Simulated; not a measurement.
# KMgF3 (001), MgF2 faces on Al(100): work function and capacitance, part 3 of 5

How does KMgF3 (001), MgF2 faces on Al(100) act as a gate dielectric or work-function layer?

Plane-wave DFT, r2SCAN-D4, built-in PAW (the session's first sound run).

So far, work function, upper face (eV): step 2 (the bare metal) 4.37; step 3 (16 atoms, units 1) 3.71.

### Step 5. Atoms held, 16 atoms, units 1, field -0.1 V/Å

input.yaml reads:

```yaml
crystal:
  lattice:
    - [3.99, 0.0, 0.0]
    - [0.0, 3.99, 0.0]
    - [0.0, 0.0, 30.1379734636]
  atoms:
    - { symbol: Al, position: [0.0, 0.5, 0.2986265819] }
    - { symbol: Al, position: [0.5, 0.0, 0.2986265819] }
    - { symbol: Al, position: [0.0, 0.0, 0.3666246671] }
    - { symbol: Al, position: [0.5, 0.5, 0.3666246671] }
    - { symbol: Al, position: [0.0, 0.5, 0.4334235975] }
    - { symbol: Al, position: [0.5, 0.0, 0.4329192415] }
    - { symbol: Al, position: [0.0, 0.0, 0.5002595314] }
    - { symbol: Al, position: [0.5, 0.5, 0.5002595314] }
    - { symbol: Mg, position: [0.5, 0.0, 0.5990446494] }
    - { symbol: F, position: [0.0, 0.0, 0.5977124828] }
    - { symbol: F, position: [0.5, 0.5, 0.5977124828] }
    - { symbol: K, position: [0.0, 0.5, 0.6646146702] }
    - { symbol: F, position: [0.5, 0.0, 0.6637654339] }
    - { symbol: Mg, position: [0.5, 0.0, 0.7280210598] }
    - { symbol: F, position: [0.0, 0.0, 0.731339549] }
    - { symbol: F, position: [0.5, 0.5, 0.731339549] }
kpoints:
  mp_grid: { grid: [8, 8, 1] }
hamiltonian:
  xc: r2scan
  dispersion: d4
scf:
  occupations: { method: fermi_dirac, width: 0.1 }
  convergence: { dr2_threshold: 1.0e-10 }
efield:
  axis: 3
  dipole_correction: true
  ramp_position: 0.97
  ramp_width: 0.06
  amplitude: -0.1
output:
  write_potential: true
  write_density: true
  volumetric_format: npy
```

Run with:

```console
> dft run input.yaml --threads 4 --pin off --max-ram 12288MiB --backend cpu --events-out ev --progress --plain --runs-dir out
```

Numbers of over 12 decimals in the logs are rounded to 6 here.

The log of the run:

```text
[...]
Crystal: 16 atoms, lattice volume = 479.800 Å³
Basis set: ecut = 500 eV, 12181 PW (Γ), exchange–correlation on 120×120×900 points (64 copies of the dense FFT grid, shifted against one another)
Bands: 60, of which v1, the nominal top of the filled ones, is band 44 counted from 1 (43 counted from 0)
Symmetry: 8 space group operations
[...]
k-points: 15 of 64
[...]
SCF iter   1: F=—  HF=-13779.772262 eV  |F-HF|=—  |Δ(HF+E_count)|=         —  Δρ=5.85e-3  dr2=3.14e0  dr2_τ=1.96e-1  ethr=1.77e-3  p=0.026 e·Å  D=9.82e-3 V/Å  ΔV_dip=-0.30 eV  dr2_dipole=1.13e0  V_vac-E_F(+/−)=2.18/5.26 eV  ⟨swp⟩=8.9  Hψ=4699  notcnv=0  defer=28
[...]
SCF iter  16: F=-13779.866924 eV  HF=-13779.866924 eV  |F-HF|=1.46e-11  |Δ(HF+E_count)|=  1.64e-11  Δρ=2.04e-8  dr2=3.16e-11  dr2_τ=3.68e-14  ethr=1.00e-12  p=-0.051 e·Å  D=-1.92e-2 V/Å  ΔV_dip=0.58 eV  dr2_dipole=1.02e-13  V_vac-E_F(+/−)=2.78/4.98 eV  ⟨swp⟩=6.2  Hψ=1754  notcnv=0
SCF 1 converged in 16 iterations: F = -13779.866924 eV  dr2 = 3.16e-11
[...]
SCF converged after 16 iterations
[...]
Free energy (F): -13779.866924 eV
[...]
Internal energy: -13779.776330 eV  (E = F + TS)
E sigma→0 (E₀):  -13779.821627 eV
Entropy (-TS):   -0.090594 eV (-5.662 meV/atom)
Fermi energy:    1.469843 eV
Dipole field:    D = -0.019216 V/Å  (p = -0.050952 e·Å, saw-weighted, corrected)
Work function:   not extracted (applied field tilts the vacuum); planar V_es + V_field profile in the machine report
[...]
--- Band table (eV; the first three rows and the last of 15) ---
  k-point 0: bands = [... 40 lower, 0.2261, 0.4283, 0.4507, 1.9585, 2.0476, 2.3138, 2.3138, 3.0822, ... 12 higher]
  k-point 1: bands = [... 40 lower, 0.3675, 0.6236, 0.8615, 2.0199, 2.4548, 2.4770, 3.2107, 3.5666, ... 12 higher]
  k-point 2: bands = [... 40 lower, -0.0978, 0.7918, 0.9756, 2.2323, 2.6215, 2.8778, 3.5879, 3.9390, ... 12 higher]
  k-point 14: bands = [... 40 lower, -1.5182, -1.4599, -1.4015, -1.4015, 1.3633, 1.5574, 1.6216, 1.6216, ... 12 higher]
```

Elapsed: 47 s, on 4 threads of Arm Neoverse V1, shared host; peak memory 2 GiB; 3.1 min of CPU time.

This step gave:

```yaml
energy_at_zero_smearing: -13779.8216 eV
dipole_along_the_normal: -0.05095 e·Å
```

The dipole is -0.0510 e·Å.

### Step 6. Response with the atoms held, 16 atoms, units 1

This step: plane-wave DFT, r2SCAN-D4, built-in PAW; a film on a metal in a field, atoms held.

The two fields give this film's response with the atoms held: the electronic part.

Numbers from this step:

```
equivalent conductor thickness p/(ε₀AE) : 12.58 Å
distance between the outer atoms        : 13.04 Å
vacuum-equivalent thickness             : 2.123 Å
film thickness                          : 6.964 Å
```

Local field over the applied field, running mean. From the potentials at -0.1 and 0.1 V/Å; running mean over 2.049 and then 3.99 Å. Table of local field over applied field by z:

```
z (Å)  local field over applied field
    6                           0.809
    8                           0.342
   10                          0.0248
   12                         0.00175
   14                          0.0232
   16                           0.208
   18                           0.421
   20                           0.478
   22                           0.583
   24                           0.834
```

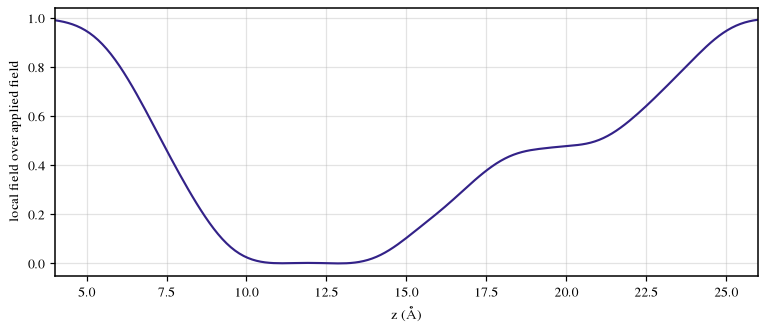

Local field over applied field against z.

The induced electron density oscillates, so the rows of the table below give means over windows of 2 Å about each position, cut where the curve ends. Its maxima inside the range that stand out by 2 % of the span (Å: e/Å³ per V/Å): 7.8: 0.00363, 9.9: 3.6e-4, 11.7: 1.5e-4, 13.1: 2.0e-4, 14.9: 7.0e-4, 17.4: 0.00207, 18.1: 4.0e-4, 19.4: 0.00235, 21.4: 0.00287, 22.2: 5.5e-5. Its minima: 9.0: -7.6e-4, 10.8: -2.1e-4, 12.3: -1.4e-4, 14.1: -3.2e-4, 16.1: -0.00322, 17.8: -5.8e-4, 18.6: -0.00286, 20.6: -0.00240, 22.0: -5.3e-4, 22.8: -0.00341.

Electrons, planar mean, per unit field. Table of induced electron density by z; means over each step:

```csv
z (Å),induced electron density (e/Å³ per V/Å)
6,7.0e-4
8,0.00211
10,-7.8e-5
12,1.1e-6
14,9.7e-5
16,-0.00152
18,-2.7e-4
20,-1.9e-5
22,-2.4e-4
24,-8.0e-4
```

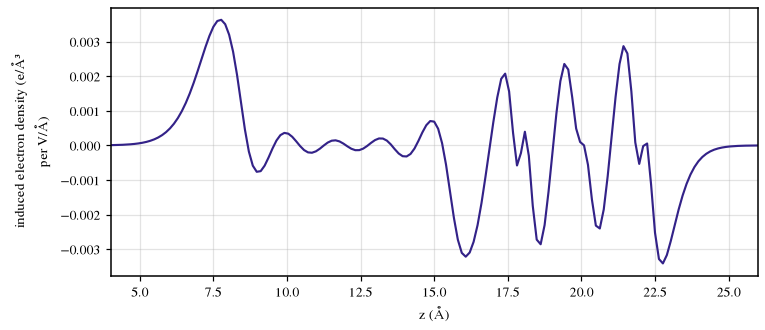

Induced electron density against z.

By hand: between -0.1 and 0.1 V/Å the dipole changes by 0.2214 e·Å, a slope of 1.107 e·Å²/V. A perfect conductor of thickness t has p = ε₀AEt, so t = 180.95 × 1.107 / 15.920 = 12.58 Å (e/ε₀ = 180.95 V·Å, A in Å²).

From the metal's top layer to the film's top atom it is 7.0 Å, gap included. Seen from far outside, the potential is that of a bare conductor whose surface lies 2.12 Å under the top atom: the vacuum-equivalent thickness, 2.12 Å.

### Step 7. Film on the metal, relaxed, 21 atoms, units 2

This step: plane-wave DFT, r2SCAN-D4, built-in PAW.

System of this step: 2 units of KMgF3 (001), MgF2 faces on Al(100). The cell holds 21 atoms: 8 Al, 3 Mg, 8 F and 2 K. Its edges and angles: a = 3.990 Å, b = 3.990 Å, c = 34.128 Å, α = 90.0°, β = 90.0°, γ = 90.0°. Regions: metal, 8 atoms (8 Al); film, 13 atoms (3 Mg, 8 F and 2 K). Vacuum lies along c.

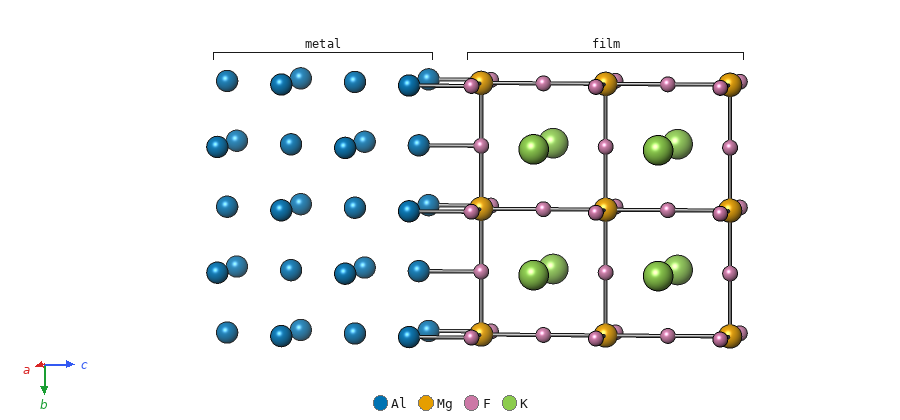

The cell of this step (aluminium blue, magnesium orange, fluorine pink, potassium green). 1×2×1 cells are drawn. Some periodic images of atoms are drawn too.

The next thickness, treated alike, to see whether the work function has settled and what the added layers screen.

input.yaml reads:

```yaml
crystal:
  lattice:
    - [3.99, 0.0, 0.0]
    - [0.0, 3.99, 0.0]
    - [0.0, 0.0, 34.1279734636]
  atoms:
    - { symbol: Al, position: [0.0, 0.5, 0.2637132852] }
    - { symbol: Al, position: [0.5, 0.0, 0.2637132852] }
    - { symbol: Al, position: [0.0, 0.0, 0.3237615178] }
    - { symbol: Al, position: [0.5, 0.5, 0.3237615178] }
    - { symbol: Al, position: [0.0, 0.5, 0.3838097504] }
    - { symbol: Al, position: [0.5, 0.0, 0.3838097504] }
    - { symbol: Al, position: [0.0, 0.0, 0.4438579829] }
    - { symbol: Al, position: [0.5, 0.5, 0.4438579829] }
    - { symbol: Mg, position: [0.5, 0.0, 0.5024609352] }
    - { symbol: F, position: [0.0, 0.0, 0.5024609352] }
    - { symbol: F, position: [0.5, 0.5, 0.5024609352] }
    - { symbol: K, position: [0.0, 0.5, 0.5609173801] }
    - { symbol: F, position: [0.5, 0.0, 0.5609173801] }
    - { symbol: Mg, position: [0.5, 0.0, 0.619373825] }
    - { symbol: F, position: [0.0, 0.0, 0.619373825] }
    - { symbol: F, position: [0.5, 0.5, 0.619373825] }
    - { symbol: K, position: [0.0, 0.5, 0.6778302699] }
    - { symbol: F, position: [0.5, 0.0, 0.6778302699] }
    - { symbol: Mg, position: [0.5, 0.0, 0.7362867148] }
    - { symbol: F, position: [0.0, 0.0, 0.7362867148] }
    - { symbol: F, position: [0.5, 0.5, 0.7362867148] }
kpoints:
  mp_grid: { grid: [8, 8, 1] }
hamiltonian:
  xc: r2scan
  dispersion: d4
scf:
  occupations: { method: fermi_dirac, width: 0.1 }
  convergence: { dr2_threshold: 1.0e-09 }
efield:
  axis: 3
  dipole_correction: true
  ramp_position: 0.97
  ramp_width: 0.06
relax:
  f_tol: 0.01
  max_steps: 90
  constraints: [{ sites: [0, 1, 2, 3] }]
output:
  dos: { projected: true, e_range: [-8, 6] }
  bader: true
  write_potential: true
  write_density: true
  volumetric_format: npy
  elf: true
```

The log of the run:

```text
[...]
Crystal: 21 atoms, lattice volume = 543.321 Å³
Basis set: ecut = 500 eV, 13845 PW (Γ), exchange–correlation on 120×120×1000 points (64 copies of the dense FFT grid, shifted against one another)
Bands: 85, of which v1, the nominal top of the filled ones, is band 64 counted from 1 (63 counted from 0)
Symmetry: 8 space group operations
[...]
k-points: 15 of 64
[...]
SCF iter   1: F=—  HF=-19686.237291 eV  |F-HF|=—  |Δ(HF+E_count)|=         —  Δρ=4.88e-3  dr2=5.24e-1  dr2_τ=2.95e-1  ethr=1.77e-3  p=0.080 e·Å  D=2.66e-2 V/Å  ΔV_dip=-0.91 eV  dr2_dipole=3.15e-1  V_vac-E_F(+/−)=3.27/4.18 eV  ⟨swp⟩=8.6  Hψ=6335  notcnv=0  defer=74
[...]
SCF iter  26: F=-19686.488843 eV  HF=-19686.488843 eV  |F-HF|=7.28e-12  |Δ(HF+E_count)|=  5.24e-10  Δρ=1.84e-7  dr2=1.41e-10  dr2_τ=1.07e-11  ethr=1.00e-12  p=0.276 e·Å  D=9.19e-2 V/Å  ΔV_dip=-3.14 eV  dr2_dipole=1.51e-11  V_vac-E_F(+/−)=1.31/4.45 eV  ⟨swp⟩=18.3  Hψ=10380  notcnv=0
[...]
SCF 1 converged in 26 iterations: F = -19686.488843 eV  dr2 = 1.41e-10
[...]
relax step   1: F+E_penalty+E_count = -19686.48884333 eV  Δ(F+E_penalty+E_count) = +0.000e0 eV  max|allowed force component| = 1.575e0 eV/Å  Δτ_max = 0.0000 Å  (26 SCF iters, accepted)
[...]
SCF iter  14: F=-19686.705593 eV  HF=-19686.705593 eV  |F-HF|=2.55e-11  |Δ(HF+E_count)|=   2.71e-9  Δρ=3.13e-7  dr2=4.84e-10  dr2_τ=3.53e-11  ethr=1.00e-12  p=0.269 e·Å  D=8.97e-2 V/Å  ΔV_dip=-3.06 eV  dr2_dipole=1.83e-10  V_vac-E_F(+/−)=1.40/4.46 eV  ⟨swp⟩=17.7  Hψ=8892  notcnv=0
[...]
SCF 2 converged in 14 iterations: F = -19686.705593 eV  dr2 = 4.84e-10
relax step   2: F+E_penalty+E_count = -19686.70559287 eV  Δ(F+E_penalty+E_count) = -2.167e-1 eV  max|allowed force component| = 1.071e0 eV/Å  Δτ_max = 0.1164 Å  (14 SCF iters, accepted)
[...]
SCF iter  12: F=-19687.050985 eV  HF=-19687.050985 eV  |F-HF|=4.37e-11  |Δ(HF+E_count)|=   2.15e-9  Δρ=2.75e-7  dr2=2.90e-10  dr2_τ=2.49e-11  ethr=1.00e-12  p=0.291 e·Å  D=9.68e-2 V/Å  ΔV_dip=-3.30 eV  dr2_dipole=2.61e-11  V_vac-E_F(+/−)=1.14/4.45 eV  ⟨swp⟩=17.5  Hψ=9182  notcnv=0
SCF 3 converged in 12 iterations: F = -19687.050985 eV  dr2 = 2.90e-10
relax step   3: F+E_penalty+E_count = -19687.05098541 eV  Δ(F+E_penalty+E_count) = -3.454e-1 eV  max|allowed force component| = 6.009e-1 eV/Å  Δτ_max = 0.1749 Å  (12 SCF iters, accepted)
[...]
relax step   4: F+E_penalty+E_count = -19687.20061629 eV  Δ(F+E_penalty+E_count) = -1.496e-1 eV  max|allowed force component| = 4.129e-1 eV/Å  Δτ_max = 0.1950 Å  (12 SCF iters, accepted)
[...]
relax step   5: F+E_penalty+E_count = -19687.28840131 eV  Δ(F+E_penalty+E_count) = -8.779e-2 eV  max|allowed force component| = 1.761e-1 eV/Å  Δτ_max = 0.2000 Å  (11 SCF iters, accepted)
[...]
relax step   6: F+E_penalty+E_count = -19687.36363714 eV  Δ(F+E_penalty+E_count) = -7.524e-2 eV  max|allowed force component| = 1.133e-1 eV/Å  Δτ_max = 0.1913 Å  (12 SCF iters, accepted)
[...]
relax step   7: F+E_penalty+E_count = -19687.38634911 eV  Δ(F+E_penalty+E_count) = -2.271e-2 eV  max|allowed force component| = 7.690e-2 eV/Å  Δτ_max = 0.1949 Å  (13 SCF iters, accepted)
[...]
relax step   8: F+E_penalty+E_count = -19687.39122450 eV  Δ(F+E_penalty+E_count) = -4.875e-3 eV  max|allowed force component| = 1.669e-2 eV/Å  Δτ_max = 0.1230 Å  (11 SCF iters, accepted)
SCF iter   1: F=—  HF=-19687.356082 eV  |F-HF|=—  |Δ(HF+E_count)|=         —  Δρ=1.25e-3  dr2=7.88e-3  dr2_τ=2.77e-1  ethr=9.04e-5  p=0.062 e·Å  D=2.07e-2 V/Å  ΔV_dip=-0.71 eV  dr2_dipole=3.16e-4  V_vac-E_F(+/−)=3.68/4.39 eV  ⟨swp⟩=3.1  Hψ=2604  notcnv=0  defer=140
[...]
SCF iter   9: F=-19687.391421 eV  HF=-19687.391421 eV  |F-HF|=1.08e-9  |Δ(HF+E_count)|=   1.21e-9  Δρ=2.89e-7  dr2=5.63e-10  dr2_τ=2.14e-11  ethr=1.00e-12  p=0.059 e·Å  D=1.98e-2 V/Å  ΔV_dip=-0.68 eV  dr2_dipole=2.51e-11  V_vac-E_F(+/−)=3.71/4.39 eV  ⟨swp⟩=13.5  Hψ=8304  notcnv=0
SCF 9 converged in 9 iterations: F = -19687.391421 eV  dr2 = 5.63e-10
relax step   9: F+E_penalty+E_count = -19687.39142063 eV  Δ(F+E_penalty+E_count) = -1.961e-4 eV  max|allowed force component| = 4.556e-3 eV/Å  Δτ_max = 0.0235 Å  (9 SCF iters, accepted)
[...]
SCF iter   4: F=-19687.391421 eV  HF=-19687.391421 eV  |F-HF|=8.99e-10  |Δ(HF+E_count)|=  1.02e-10  Δρ=5.17e-7  dr2=9.30e-10  dr2_τ=6.33e-11  ethr=1.00e-12  p=0.059 e·Å  D=1.98e-2 V/Å  ΔV_dip=-0.68 eV  dr2_dipole=7.84e-12  V_vac-E_F(+/−)=3.71/4.39 eV  ⟨swp⟩=6.9  Hψ=7629  notcnv=0
SCF 10 converged in 4 iterations: F = -19687.391421 eV  dr2 = 9.30e-10
[...]
SCF converged after 4 iterations
[...]
Free energy (F): -19687.391421 eV
[...]
Internal energy: -19687.300814 eV  (E = F + TS)
E sigma→0 (E₀):  -19687.346118 eV
Entropy (-TS):   -0.090606 eV (-4.315 meV/atom)
Fermi energy:    1.985919 eV
Dipole field:    D = 0.019809 V/Å  (p = 0.059479 e·Å, saw-weighted, corrected)
Work function:   Φ+ = 3.7120 eV   Φ− = 4.3881 eV
[...]
--- Forces (eV/Å), atoms counted from 1 ---
  atom   1  Al    -0.00000000     0.00000000     0.10230761
  atom   2  Al     0.00000000     0.00000000     0.08831644
  atom   3  Al     0.00000000     0.00000000    -0.09603508
  atom   4  Al     0.00000000     0.00000000    -0.09603508
  atom   5  Al    -0.00000000     0.00000000     0.00231405
  atom   6  Al     0.00000000     0.00000000    -0.00133402
  atom   7  Al     0.00000000     0.00000000    -0.00043397
  atom   8  Al     0.00000000     0.00000000    -0.00043397
  atom   9  Mg     0.00000000     0.00000000     0.00457514
  atom  10  F     -0.00000000     0.00000000    -0.00011111
  atom  11  F      0.00000000     0.00000000    -0.00011111
  atom  12  K      0.00000000     0.00000000    -0.00083321
  atom  13  F      0.00000000     0.00000000    -0.00227171
  atom  14  Mg     0.00000000     0.00000000     0.00381031
  atom  15  F      0.00000000     0.00000000    -0.00064712
  atom  16  F      0.00000000     0.00000000    -0.00064712
  atom  17  K     -0.00000000     0.00000000    -0.00141554
  atom  18  F      0.00000000     0.00000000    -0.00040250
  atom  19  Mg     0.00000000     0.00000000    -0.00333821
  atom  20  F      0.00000000     0.00000000     0.00104539
  atom  21  F      0.00000000     0.00000000     0.00104539
  max |Σ_I F_I| component: 6.35e-4 eV/Å
--- Band table (eV; the first three rows and the last of 15) ---
  k-point 0: bands = [... 60 lower, 0.7416, 0.9419, 0.9650, 2.4755, 2.5624, 2.8302, 2.8302, 3.5923, ... 17 higher]
  k-point 1: bands = [... 60 lower, 0.8830, 1.1378, 1.3776, 2.5342, 2.9712, 2.9924, 3.7204, 4.0819, ... 17 higher]
  k-point 2: bands = [... 60 lower, 0.4177, 1.3073, 1.4900, 2.7484, 3.1368, 3.3943, 4.0953, 4.4530, ... 17 higher]
  k-point 14: bands = [... 60 lower, -1.0012, -0.9456, -0.8851, -0.8851, 1.8849, 2.0700, 2.1388, 2.1388, ... 17 higher]
--- Relaxed structure (9 steps of the walk, 9 accepted, 0 SCFs on fresh bases) ---
  F+E_penalty+E_count = -19687.39142063 eV   max|allowed force component| = 4.556e-3 eV/Å
  atoms:
    - { symbol: Al, position: [0.0, 0.5, 0.2637132852] }
    - { symbol: Al, position: [0.5, 0.0, 0.2637132852] }
    - { symbol: Al, position: [0.0, 0.0, 0.3237615178] }
    - { symbol: Al, position: [0.5, 0.5, 0.3237615178] }
    - { symbol: Al, position: [0, 0.5, 0.382715] }
    - { symbol: Al, position: [0.5, 0.0, 0.382308] }
    - { symbol: Al, position: [0, 0.0, 0.441741] }
    - { symbol: Al, position: [0.5, 0.5, 0.441741] }
    - { symbol: Mg, position: [0.5, 0.0, 0.529620] }
    - { symbol: F, position: [0, 0.0, 0.528062] }
    - { symbol: F, position: [0.5, 0.5, 0.528062] }
    - { symbol: K, position: [0, 0.5, 0.585731] }
    - { symbol: F, position: [0.5, 0.0, 0.586772] }
    - { symbol: Mg, position: [0.5, 0.0, 0.644683] }
    - { symbol: F, position: [0, 0.0, 0.644812] }
    - { symbol: F, position: [0.5, 0.5, 0.644812] }
    - { symbol: K, position: [0, 0.5, 0.704484] }
    - { symbol: F, position: [0.5, 0.0, 0.702637] }
    - { symbol: Mg, position: [0.5, 0.0, 0.759377] }
    - { symbol: F, position: [0, 0.0, 0.762525] }
    - { symbol: F, position: [0.5, 0.5, 0.762525] }
--- Bader charges: 21 sites ---
  site symbol  charge [e]  shift [e]
     0     Al      0.0075     0.0000
     1     Al     -0.0013     0.0000
     2     Al     -0.0138     0.0000
     3     Al     -0.0138     0.0000
     4     Al      0.0400     0.0000
     5     Al      0.0000     0.0000
     6     Al      0.0128     0.0000
     7     Al      0.0128     0.0000
     8     Mg      1.7885     0.0052
     9      F     -0.9146     0.0020
    10      F     -0.9146     0.0020
    11      K      0.8879     0.0000
    12      F     -0.8941     0.0024
    13     Mg      1.7936     0.0060
    14      F     -0.8941     0.0019
    15      F     -0.8941     0.0019
    16      K      0.8877     0.0000
    17      F     -0.8942     0.0025
    18     Mg      1.8010     0.0053
    19      F     -0.8986     0.0020
    20      F     -0.8986     0.0020
  estimated error of the sums over rays = 3.8e-4 e
```

Run time: 8.5 min. Hardware: 4 threads; peak memory 2.8 GiB; 34 min of CPU time.

[end of part 3 of 5]

[Logs are printed without paths, hosts, clocks, repeated set-up lines and the standing remarks that a program may print on its own settings, such as how far it seeks lower states.]

[Hosts, paths, dates, database ids (printed as entryN), source tags and the programs' standing remarks are cut or masked in the printed files.]

[Maps of the electrostatic potential energy from the program leave out the sawtooth potential of an applied field or a dipole correction, so their vacuum need not be flat; planar profiles and work functions include it.]
